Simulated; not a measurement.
# Where in k electrons pass: Zn(0001) / one layer of Os(0001) / Zn(0001)

Electrons pass Zn(0001) / one layer of Os(0001) / Zn(0001) along the stacking direction (LDA). Each point is one wave vector in the plane, which is kept on the way through; one spin is counted, at −0.02 eV from the Fermi level. The mesh has 20 × 20 points. All parts share one lattice in the plane, so those that would have another are stretched or squeezed there. The atoms stand where they were built, without relaxation. Spin–orbit coupling is left out.

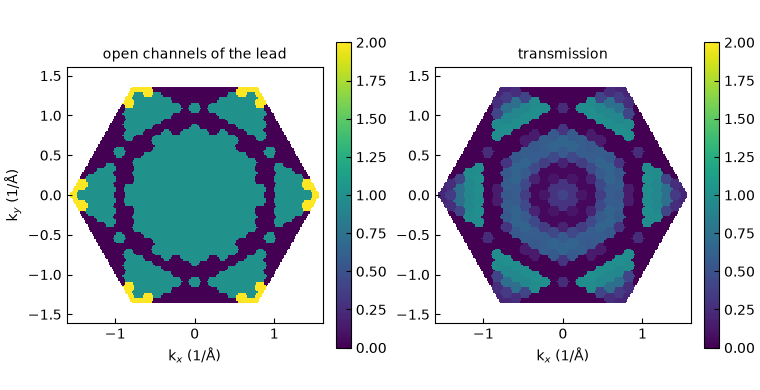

Averaged over the zone the lead offers 0.69 channels a cell and 0.35 passes, 50 %. Over 35 % of the zone the lead has no channel at this energy, so nothing can pass there.

Values given without a source come from calculations.

Run time: 10 s on 4 threads of AMD EPYC 9R45 (Zen 5), shared host (SCF and transmission, LDA, Zn9Os, 10 atoms, k-mesh 14×14×2, cutoff 420 eV).
